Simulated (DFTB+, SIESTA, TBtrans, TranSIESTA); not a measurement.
# phenylene between two C chains: electron transport, part 2 of 4

Aim: how much does the transmission of phenylene between two C chains hang on the level of theory, and what does each level cost? The current runs along the third cell vector; the first and last atoms are layers of the leads.

SIESTA 5.4.2, TranSIESTA 5.4.2, TBtrans 5.4.2, DFTB+ 25.1 with libNEGF and DFTB+ 25.1; PBE, numerical atomic orbitals (DZP), PseudoDojo norm-conserving files converted to PSML; other levels are named step by step (the session's first sound run).

So far. Step 2 (The electrode): SIESTA lists orbital radii in bohr. The longest on the lead's atoms, 5.44 bohr, is 2.88 Å, so two such orbitals overlap up to 5.75 Å; the nearest atoms of layers two apart are 8.96 Å apart. The projectors of the pseudopotentials let the Hamiltonian reach a little farther than the overlap.

**3. The junction at zero bias, case PBE, DZP**

This step: PBE, numerical atomic orbitals (DZP), PseudoDojo norm-conserving files converted to PSML; open system by non-equilibrium Green functions (TranSIESTA 5.4.2).

Now the junction itself. A periodic cycle gives a start, then the density is found from Green functions with open boundaries, summed on a complex contour that starts below the deepest valence shell.

DEV.fdf

```
SystemLabel DEV
NumberOfAtoms 26
NumberOfSpecies 2
%block ChemicalSpeciesLabel
  1 6 C
  2 1 H
%endblock ChemicalSpeciesLabel
LatticeConstant 1.0 Ang
%block LatticeVectors
  10.798181 0.000000 0.000000
  0.000000 9.000000 0.000000
  0.000000 0.000000 24.909652
%endblock LatticeVectors
AtomicCoordinatesFormat Ang
%block AtomicCoordinatesAndAtomicSpecies
  5.399090 4.500000 0.640000 1
  5.399090 4.500000 1.920000 1
  5.399090 4.500000 3.200000 1
  5.399090 4.500000 4.480000 1
  5.399090 4.500000 5.760000 1
  5.399090 4.500000 7.040000 1
  5.399090 4.500000 8.320000 1
  5.399090 4.500000 9.600000 1
  5.399091 4.500000 11.060000 1
  7.548181 4.500000 11.214048 2
  3.250000 4.500000 11.214048 2
  6.607045 4.500000 11.757413 1
  4.191136 4.500000 11.757413 1
  6.607045 4.500000 13.152239 1
  4.191136 4.500000 13.152239 1
  7.548181 4.500000 13.695604 2
  3.250000 4.500000 13.695604 2
  5.399091 4.500000 13.849652 1
  5.399090 4.500000 15.309652 1
  5.399090 4.500000 16.589652 1
  5.399090 4.500000 17.869652 1
  5.399090 4.500000 19.149652 1
  5.399090 4.500000 20.429652 1
  5.399090 4.500000 21.709652 1
  5.399090 4.500000 22.989652 1
  5.399090 4.500000 24.269652 1
%endblock AtomicCoordinatesAndAtomicSpecies
XC.Functional GGA
XC.Authors PBE
PAO.BasisSize DZP
PAO.EnergyShift 0.01 Ry
PAO.SplitNorm 0.15
Mesh.Cutoff 250 Ry
ElectronicTemperature 300 K
Spin non-polarized
MaxSCFIterations 200
SCF.MustConverge true
SCF.DM.Tolerance 0.002
SCF.H.Tolerance 0.03 eV
TS.SCF.DM.Tolerance 0.0001
TS.SCF.H.Tolerance 2.205e-04 Ry
SCF.Mixer.Method Pulay
SCF.Mixer.Weight 0.1
SCF.Mixer.History 10
WriteMullikenPop 1
%block kgrid.MonkhorstPack
  1 0 0 0.0
  0 1 0 0.0
  0 0 7 0.0
%endblock kgrid.MonkhorstPack
%block TS.Elecs
  Left
  Right
%endblock TS.Elecs
%block TS.Elec.Left
  HS ELEC.TSHS
  chemical-potential Left
  semi-inf-direction -A3
  electrode-position 1
  bulk true
  Eta 0.0001 eV
  Out-of-core true
  tbt.Out-of-core false
%endblock TS.Elec.Left
%block TS.Elec.Right
  HS ELEC.TSHS
  chemical-potential Right
  semi-inf-direction +A3
  electrode-position end -1
  bulk true
  Eta 0.0001 eV
  Out-of-core true
  tbt.Out-of-core false
%endblock TS.Elec.Right
%block TS.ChemPots
  Left
  Right
%endblock TS.ChemPots
%block TS.ChemPot.Left
  mu V/2
  contour.eq
    begin
      C-Left
      T-Left
    end
%endblock TS.ChemPot.Left
%block TS.Contour.C-Left
  part circle
  from -30.0 eV + V/2 to -10 kT + V/2
  points 25
  method g-legendre
%endblock TS.Contour.C-Left
%block TS.Contour.T-Left
  part tail
  from prev to inf
  points 10
  method g-fermi
%endblock TS.Contour.T-Left
%block TS.ChemPot.Right
  mu -V/2
  contour.eq
    begin
      C-Right
      T-Right
    end
%endblock TS.ChemPot.Right
%block TS.Contour.C-Right
  part circle
  from -30.0 eV - V/2 to -10 kT - V/2
  points 25
  method g-legendre
%endblock TS.Contour.C-Right
%block TS.Contour.T-Right
  part tail
  from prev to inf
  points 10
  method g-fermi
%endblock TS.Contour.T-Right
TS.Elecs.Neglect.Principal true
TS.Contours.Eq.Pole 2.5 eV
%block TS.Contours.nEq
  neq
%endblock TS.Contours.nEq
%block TS.Contour.nEq.neq
  part line
  from -|V|/2 - 5 kT to |V|/2 + 5 kT
  delta 0.02 eV
  method mid-rule
%endblock TS.Contour.nEq.neq
Diag.ParallelOverK true
SaveElectrostaticPotential true
DM.UseSaveDM true
SolutionMethod transiesta
TS.Voltage 0 eV
TS.SCF.dQ.Converge false
TS.Contours.nEq.Eta 0.005 eV
```

Launch:

```
$ OMP_NUM_THREADS=1 siesta DEV.fdf > dzp.scf0.out
```

The program printed:

```text
[set-up: chosen lines alone; mixer, timer, moment and ruler lines and repeats of a warning are left out throughout]
                           *  WELCOME TO SIESTA  *
reinit: Reading from file DEV.fdf
reinit: System Label: DEV
# WARNING: This information might be incomplete!
siesta: System type = chain
initatomlists: Number of atoms, orbitals, and projectors:     26   306   196
redata: Spin configuration                          = none
redata: Mesh Cutoff                                 =   250.0000 Ry
redata: Max. number of SCF Iter                     =      200
Total number of electrons:    92.000000
siesta: k-grid: Number of k-points = 4
ts: Voltage                                         =    0.0000 Volts
ts: Electronic temperature                          =  300.000000 K
ts: Solution method                                 =    BTD
ts:           >> Electrodes <<
ts: >> Left
ts:   Semi-infinite direction for electrode         = negative wrt. E3
ts:   Chemical shift                                =    0.000000 eV
ts:   Electronic temperature                        =  300.000000 K
ts:   Bulk H, S in electrode region                 =    T
ts: >> Right
ts:   Semi-infinite direction for electrode         = positive wrt. E3
ts:   Chemical shift                                =    0.000000 eV
ts:   Electronic temperature                        =  300.000000 K
ts:   Bulk H, S in electrode region                 =    T
ts:            >> Residual contour <<
ts:    Number of poles                              =   16
ts:          >> Equilibrium contour <<
 Left principal cell is perfect!
 Right principal cell is perfect!
Attempting to read DM, EDM from TSDE file... Failed...
Attempting to read DM from file... Failed...
transiesta: Initialization run using siesta
InitMesh: MESH = 108 x 90 x 240 = 2332800
InitMesh: Mesh cutoff (required, used) =   250.000   256.560 Ry
[...]
iscf     Eharris(eV)        E_KS(eV)     FreeEng(eV)     dDmax    Ef(eV) dHmax(eV)
   scf:    1    -3661.234297    -3638.149752    -3638.149753  1.942279 -6.180697  4.711788
   scf:    2    -3640.716489    -3639.672187    -3639.672189  0.040398 -6.025140  3.912748
   scf:    3    -3640.213242    -3639.945995    -3639.945997  0.008101 -5.938132  3.641055
   scf:    4    -3642.504242    -3641.551339    -3641.551348  0.091831 -4.891158  0.787318
   scf:    5    -3641.679076    -3641.628246    -3641.628257  0.014072 -4.748273  0.260045
   scf:    6    -3641.657012    -3641.647093    -3641.647105  0.005615 -4.708749  0.133163
   scf:    7    -3641.648908    -3641.648332    -3641.648344  0.002031 -4.735438  0.155193
   scf:    8    -3641.650932    -3641.649769    -3641.649781  0.001920 -4.728672  0.053797
   scf:    9    -3641.650415    -3641.650138    -3641.650150  0.001698 -4.739321  0.011439
SCF Convergence by DM+H criterion
max |DM_out - DM_in|         :     0.0016984829
max |H_out - H_in|      (eV) :     0.0114389462
SCF cycle converged after 9 iterations
[...]
*  WELCOME TO TRANSIESTA  *
[...]
transiesta: Charge distribution, target =     92.00000
Total charge                  [Q]  :     92.00000
Device                        [D]  :     42.35609
Left                          [E1] :    22.47141
Left                 / device [C1] :     1.55493
Right                         [E2] :    22.47141
Right                / device [C2] :     1.55493
Other                         [O]  :      1.59124
Excess charge                [dQ]  : -3.55271E-13
ts-q:         D        E1        C1        E2        C2         dQ
ts-q:    42.816    22.471     1.467    22.471     1.467  0.284E+00
[...]
iscf     Eharris(eV)        E_KS(eV)     FreeEng(eV)     dDmax    Ef(eV) dHmax(eV)
ts-scf:    1    -4879.670485    -4875.997608    -4875.997608  0.330717 -4.739321  2.447262
ts-q:    42.061    22.471     1.282    22.471     1.282 -0.840E+00
ts-scf:    2    -4831.849057    -4855.969813    -4855.969813  0.411721 -4.739321  5.618836
ts-q:    42.502    22.471     1.543    22.471     1.543  0.122E+00
ts-scf:    3    -4890.833437    -4874.432528    -4874.432528  0.409975 -4.739321  0.902757
ts-q:    42.374    22.471     1.537    22.471     1.537 -0.180E-01
ts-scf:    4    -4869.622991    -4872.073116    -4872.073116  0.083911 -4.739321  0.185898
ts-q:    42.382    22.471     1.536    22.471     1.536 -0.118E-01
ts-scf:    5    -4871.957297    -4872.014742    -4872.014742  0.009519 -4.739321  0.119828
ts-q:    42.371    22.471     1.549    22.471     1.549  0.271E-02
ts-scf:    6    -4872.634367    -4872.324270    -4872.324270  0.024134 -4.739321  0.107804
ts-q:    42.440    22.471     1.533    22.471     1.533  0.403E-01
ts-scf:    7    -4872.947009    -4872.639667    -4872.639667  0.054220 -4.739321  0.367105
ts-q:    42.415    22.471     1.535    22.471     1.535  0.191E-01
ts-scf:    8    -4872.050711    -4872.347803    -4872.347803  0.013240 -4.739321  0.192792
ts-q:    42.407    22.471     1.540    22.471     1.540  0.208E-01
ts-scf:    9    -4872.540674    -4872.444288    -4872.444288  0.009582 -4.739321  0.150499
ts-q:    42.395    22.471     1.547    22.471     1.547  0.226E-01
ts-scf:   10    -4872.706236    -4872.575566    -4872.575566  0.015360 -4.739321  0.120407
ts-q:    42.384    22.471     1.542    22.471     1.542  0.343E-02
ts-scf:   11    -4871.867465    -4872.223870    -4872.223870  0.007523 -4.739321  0.014890
ts-q:    42.387    22.471     1.543    22.471     1.543  0.741E-02
ts-scf:   12    -4872.370212    -4872.296674    -4872.296674  0.001866 -4.739321  0.013782
ts-q:    42.386    22.471     1.543    22.471     1.543  0.637E-02
ts-scf:   13    -4872.261557    -4872.279218    -4872.279218  0.000459 -4.739321  0.006682
ts-q:    42.386    22.471     1.543    22.471     1.543  0.597E-02
ts-scf:   14    -4872.258046    -4872.268673    -4872.268673  0.000343 -4.739321  0.003741
ts-q:    42.386    22.471     1.543    22.471     1.543  0.538E-02
ts-scf:   15    -4872.251465    -4872.260127    -4872.260127  0.000304 -4.739321  0.000649
ts-q:    42.386    22.471     1.543    22.471     1.543  0.547E-02
ts-scf:   16    -4872.262759    -4872.261434    -4872.261434  0.000051 -4.739321  0.000041
SCF Convergence by DM+H criterion
max |DM_out - DM_in|         :     0.0000507377
max |H_out - H_in|      (eV) :     0.0000414853
     Q(TS) - Q(dev)          :     0.0054735678
SCF cycle converged after 16 iterations
[...]
siesta: E_KS(eV) =            -3642.0464
[...]
Max    4.571904    constrained
[...]
Max    4.571904    constrained
[...]
transiesta: Charge distribution, target =     92.00000
Total charge                  [Q]  :     92.00547
Device                        [D]  :     42.38583
Left                          [E1] :    22.47141
Left                 / device [C1] :     1.54279
Right                         [E2] :    22.47141
Right                / device [C2] :     1.54279
Other                         [O]  :      1.59124
Excess charge                [dQ]  :  5.47357E-03
[...]
siesta: Final energy (eV):
siesta:  Band Struct. =   -1202.128482
siesta:       Kinetic =    2472.809077
siesta:       Hartree =    5781.370199
siesta:         Edftu =       0.000000
siesta:       Eso     =       0.000000
siesta:    Ext. field =       0.000000
siesta:         Exch. =   -1192.012806
siesta:         Corr. =    -108.741942
siesta:     Bulk bias =       0.000000
siesta:   Exch.-corr. =   -1300.754748
siesta:  Ion-electron =  -13813.303057
siesta:       Ion-ion =    3217.832162
siesta:       Ekinion =       0.000000
siesta: D3 dispersion =       0.000000
siesta:         Total =   -3642.046367
ts:         E-dN  =       0.000000
ts:     Band Stru =    -606.160344
ts:       Kinetic =    1180.335690
ts:      Ion-elec =  -13751.044737
ts:         Total =   -4872.261434
siesta:         Fermi =      -4.739321
siesta: Atomic forces (eV/Ang):
siesta:      1    0.000000    0.000000    2.023944
siesta:      2   -0.000000   -0.000000   -2.095451
siesta:      3    0.000000   -0.000000    2.261003
siesta:      4   -0.000000   -0.000000   -2.481066
siesta:      5   -0.000000   -0.000000    2.680426
siesta:      6   -0.000000    0.000000   -3.049414
siesta:      7    0.000000    0.000000    4.571903
siesta:      8    0.000006   -0.000000    0.479986
siesta:      9   -0.000037   -0.000000   -3.336508
siesta:     10    0.642859   -0.000000   -0.404235
siesta:     11   -0.642858    0.000000   -0.404237
siesta:     12    0.864933    0.000000    0.938295
siesta:     13   -0.864903   -0.000000    0.938293
siesta:     14    0.864932    0.000000   -0.938295
siesta:     15   -0.864903    0.000000   -0.938293
siesta:     16    0.642859   -0.000000    0.404235
siesta:     17   -0.642858    0.000000    0.404236
siesta:     18   -0.000037   -0.000000    3.336508
siesta:     19    0.000006   -0.000000   -0.479986
siesta:     20    0.000000    0.000000   -4.571904
siesta:     21   -0.000000   -0.000000    3.049414
siesta:     22   -0.000000    0.000000   -2.680426
siesta:     23   -0.000000   -0.000000    2.481066
siesta:     24    0.000000   -0.000000   -2.261003
siesta:     25   -0.000000    0.000000    2.095451
siesta:     26    0.000000   -0.000000   -2.023944
siesta: ----------------------------------------
siesta:    Tot   -0.000001   -0.000000   -0.000000
[...]
WARNING: BASIS_ENTHALPY and BASIS_HARRIS_ENTHALPY files are deprecated. They will be removed in future releases.
[...]
Mulliken Atomic Populations:
Atom #   charge [q] valence [e]  Species
     1    -0.003705    4.003705  C
     2    -0.004493    4.004493  C
     3    -0.005332    4.005332  C
     4    -0.003806    4.003806  C
     5    -0.007537    4.007537  C
     6    -0.013550    4.013550  C
     7    -0.016628    4.016628  C
     8    -0.013305    4.013305  C
     9     0.094690    3.905310  C
    10    -0.218123    1.218123  H
    11    -0.218123    1.218123  H
    12     0.203588    3.796412  C
    13     0.203588    3.796412  C
    14     0.203588    3.796412  C
    15     0.203588    3.796412  C
    16    -0.218123    1.218123  H
    17    -0.218123    1.218123  H
    18     0.094690    3.905310  C
    19    -0.013305    4.013305  C
    20    -0.016628    4.016628  C
    21    -0.013550    4.013550  C
    22    -0.007537    4.007537  C
    23    -0.003806    4.003806  C
    24    -0.005332    4.005332  C
    25    -0.004493    4.004493  C
    26    -0.003705    4.003705  C
--------------------
 Total    -0.005474
[...]
dhscf: Vacuum level (max, mean) =   -0.064018   -0.275006 eV
[...]
InitMesh               1       0.018       0.018     0.04
[...]
Job completed
Job completed
```

Run time: 43 s. Hardware: 1 MPI rank of Intel Xeon 6975P-C (Granite Rapids), shared host; peak memory 0.52 GiB.

Numbers from this step:

```
orbitals                         : 306
excess charge of the open region : 0.00547 e
```

The open region is not held to a fixed charge; it ends 0.0055 electron over neutrality, which is small. The largest force on an atom between the electrode layers and over 3 Å from them is 3.3 eV/Å, so this geometry lies far from its minimum at this level.

**4. Transmission at zero bias, case PBE, DZP**

This step: PBE, numerical atomic orbitals (DZP), PseudoDojo norm-conserving files converted to PSML; open system by non-equilibrium Green functions (TBtrans 5.4.2).

With the Hamiltonian fixed, the transmission follows on an energy grid along the real axis; no further self-consistency is needed.

TBT.fdf

```
TS.Voltage 0 eV
%block TBT.k
  1 0 0 0.0
  0 1 0 0.0
  0 0 1 0.0
%endblock TBT.k
%block TBT.Contour.line
  from -2.0125 eV to 2.0125 eV
  delta 0.025 eV
  method mid-rule
%endblock TBT.Contour.line
TBT.T.Bulk true
TBT.DOS.Gf true
TBT.T.Eig 3
TBT.Elecs.Eta 0.0001 eV
TBT.DOS.A true
TBT.Current.Orb true
%include DEV.fdf
```

Launch:

```
$ OMP_NUM_THREADS=1 tbtrans TBT.fdf > dzp.tbt0.out
```

The program printed:

```text
[set-up: chosen lines alone; mixer, timer, moment and ruler lines and repeats of a warning are left out throughout]
                           *  WELCOME TO TBtrans  *
reinit: Reading from file TBT.fdf
reinit: System Label: DEV
tbt: Number of transport k-points = 1
tbt: Electronic temperature (reference)             =  300.0000 K
tbt: No applied bias
tbt:           >> Electrodes <<
tbt: >> Left
tbt:   Chemical shift                               =    0.000000 eV
tbt:   Electronic temperature                       =  300.000000 K
tbt:   Electrode self-energy imaginary Eta          =  0.1000E-03 eV
tbt: >> Right
tbt:   Chemical shift                               =    0.000000 eV
tbt:   Electronic temperature                       =  300.000000 K
tbt:   Electrode self-energy imaginary Eta          =  0.1000E-03 eV
ts:              >> TBtrans contour <<
 Left principal cell is perfect!
 Right principal cell is perfect!
Region (14): [A]-device
  [ 7 -- 20 ]
  [ 1 -- 6 ]
  [ 7 -- 13 ]
  [ 21 -- 26 ]
  [ 14 -- 20 ]
Region (2): [TRI] device region
tbt: [memory] sum of electrode and sparse: 1.949 MB
tbt: Estimated file size of DEV.TBT.nc: 12.714 MB
[...]
Currents (ensure entire Fermi function window):
Left -> Right, V [V] / I [A]:  0.00000     V /  0.00000     A
Left -> Right, V [V] / P [W]:  0.00000     V /  0.00000     W
```

The job ended after 6.1 s (1 MPI rank; peak memory 0.18 GiB).

This step gave:

* transmission at the Fermi level: 0.5058
* open channels of the lead: 2.000
* conductance: 0.5059 G₀
* thermopower: -0.7275 μV/K

One spin. Table of transmission by energy, zero at the Fermi level:

| energy (eV) | transmission |
| --- | --- |
| -2.0000 | 0.588 |
| -1.7500 | 0.555 |
| -1.5000 | 0.529 |
| -1.2500 | 0.511 |
| -1.0000 | 0.499 |
| -0.7500 | 0.493 |
| -0.5000 | 0.492 |
| -0.2500 | 0.496 |
| 0.0000 | 0.506 |
| 0.2500 | 0.521 |
| 0.5000 | 0.543 |
| 0.7500 | 0.571 |
| 1.0000 | 0.607 |
| 1.2500 | 0.651 |
| 1.5000 | 0.703 |
| 1.7500 | 0.761 |
| 2.0000 | 0.825 |

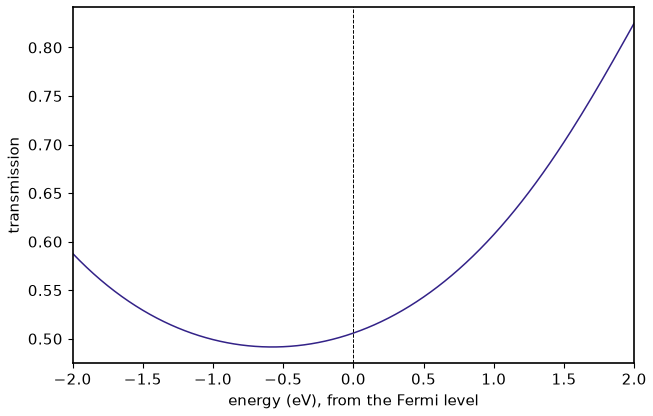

Transmission against energy.

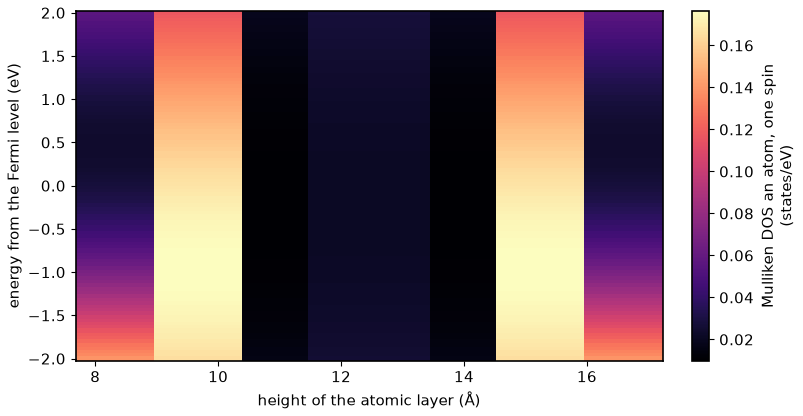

Mulliken DOS an atom, one spin over height of the atomic layer and energy from the Fermi level.

One spin. The open channels of the lead stays at 2.00 for energy from -2 to 2 eV.

One spin; device region. Table of density of states, device by energy, zero at the Fermi level; read off at these points:

| energy (eV) | density of states, device (states/eV) |
| --- | --- |
| -2.0 | 0.807 |
| -1.8 | 0.772 |
| -1.6 | 0.738 |
| -1.4 | 0.704 |
| -1.2 | 0.672 |
| -1.0 | 0.642 |
| -0.8 | 0.615 |
| -0.6 | 0.590 |
| -0.4 | 0.569 |
| -0.2 | 0.550 |
| 0.0 | 0.536 |
| 0.2 | 0.524 |
| 0.4 | 0.516 |
| 0.6 | 0.512 |
| 0.8 | 0.511 |
| 1.0 | 0.514 |
| 1.2 | 0.520 |
| 1.4 | 0.529 |
| 1.6 | 0.541 |
| 1.8 | 0.554 |
| 2.0 | 0.569 |

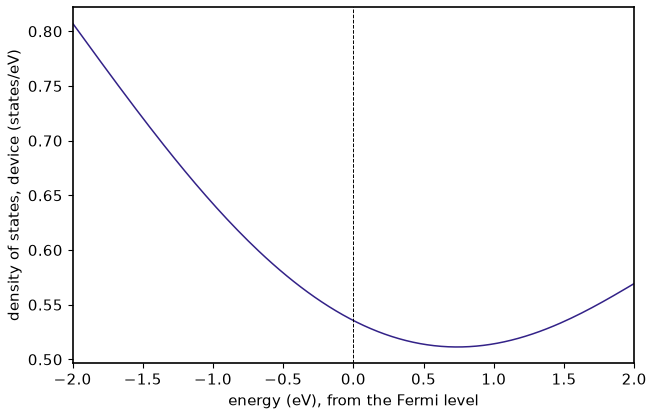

Density of states, device, plotted against energy.

The eigenchannel transmission by energy, zero at the Fermi level:

| energy (eV) | channel 1 | channel 2 |
| --- | --- | --- |
| -2.000 | 0.585 | 0.00321 |
| -1.500 | 0.525 | 0.00386 |
| -1.000 | 0.495 | 0.00435 |
| -0.500 | 0.487 | 0.00473 |
| 0.000 | 0.501 | 0.00504 |
| 0.500 | 0.538 | 0.00531 |
| 1.000 | 0.602 | 0.00556 |
| 1.500 | 0.697 | 0.00582 |
| 2.000 | 0.819 | 0.00612 |

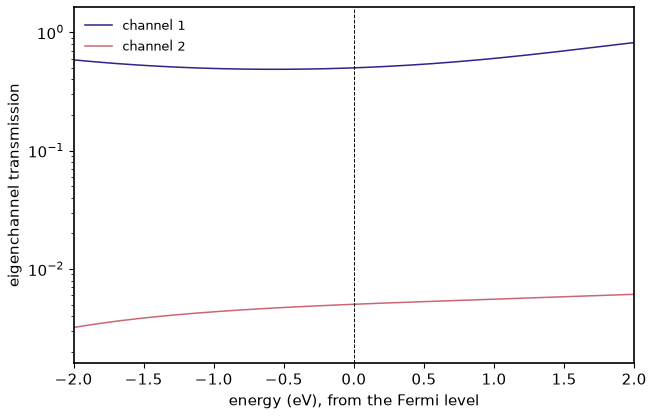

Eigenchannel transmission, plotted against energy.

The conductance is 0.506 G0. At the Fermi level one eigenchannel carries it, with T = 0.50. By hand: With G0 = 2e²/h = 77.48 µS, G = 0.506 × 77.48 µS = 39.2 µS, a resistance of 25.5 kΩ. Mott's formula S = −(π²k²T/3e) d ln T/dE has the factor 7.33 µV/K × eV at 300 K; T(−0.05 eV) = 0.5034 and T(+0.05 eV) = 0.5084 give a slope of 0.0992 per eV and S ≈ -0.727 µV/K, against -0.727 from the full integral. The shot noise follows from the channels: F = ΣT(1 − T)/ΣT = 0.255 / 0.506 = 0.50.

**5. Self-consistent junction, 0 V, case basis SZP**

This step: PBE, numerical atomic orbitals (SZP), PseudoDojo norm-conserving files converted to PSML; open system by non-equilibrium Green functions (TranSIESTA 5.4.2).

Changed here: basis SZP. A smaller basis is cheaper as a rule and a larger one more complete; the conductance shows what that is worth. The electrode was run again at this level first.

DEV.fdf: that of step 3 with these lines changed.

```diff
@@ -44,3 +44,3 @@
 XC.Authors PBE
-PAO.BasisSize DZP
+PAO.BasisSize SZP
 PAO.EnergyShift 0.01 Ry
```

Launch:

```
$ OMP_NUM_THREADS=1 siesta DEV.fdf > szp.scf0.out
```

The program printed:

```text
[...]
initatomlists: Number of atoms, orbitals, and projectors:     26   214   196
siesta: k-grid: Number of k-points = 4
ts: Voltage                                         =    0.0000 Volts
Attempting to read DM, EDM from TSDE file... Failed...
Attempting to read DM from file... Failed...
InitMesh: MESH = 108 x 90 x 240 = 2332800
[...]
iscf     Eharris(eV)        E_KS(eV)     FreeEng(eV)     dDmax    Ef(eV) dHmax(eV)
[...]
ts-scf:    6    -4765.799593    -4765.798634    -4765.798634  0.000371 -6.959881  0.002037
[...]
ts-q:    42.843    22.991     1.047    22.991     1.047  0.153E-01
ts-scf:    9    -4765.797120    -4765.798013    -4765.798013  0.000025 -6.959881  0.000402
[...]
SCF Convergence by DM+H criterion
max |DM_out - DM_in|         :     0.0000248736
max |H_out - H_in|      (eV) :     0.0004022070
     Q(TS) - Q(dev)          :     0.0153193053
SCF cycle converged after 9 iterations
Total charge                  [Q]  :     92.01532
Excess charge                [dQ]  :  1.53193E-02
siesta:         Total =   -3615.453485
siesta:         Fermi =      -6.959881
dhscf: Vacuum level (max, mean) =    0.063079   -0.297267 eV
Job completed
```

The job ended after 28 s (1 MPI rank; peak memory 0.49 GiB).

This step gave:

- orbitals: 214
- excess charge of the open region: 0.0153 e

The open region is not held to a fixed charge; it ends 0.015 electron over neutrality, which is small. The largest force on an atom between the electrode layers and over 3 Å from them is 3.2 eV/Å, so this geometry lies far from its minimum at this level.

(Part 2 of 4 ends here.)

[Logs are printed without paths, hosts, clocks, repeated set-up lines and the standing remarks that a program may print on its own settings, such as how far it seeks lower states.]

[Hosts, paths, dates, database ids (printed as entryN), source tags and the programs' standing remarks are cut or masked in the printed files.]

[The hand estimate by Mott's formula is printed only where it lies within 25 % of the full integral.]
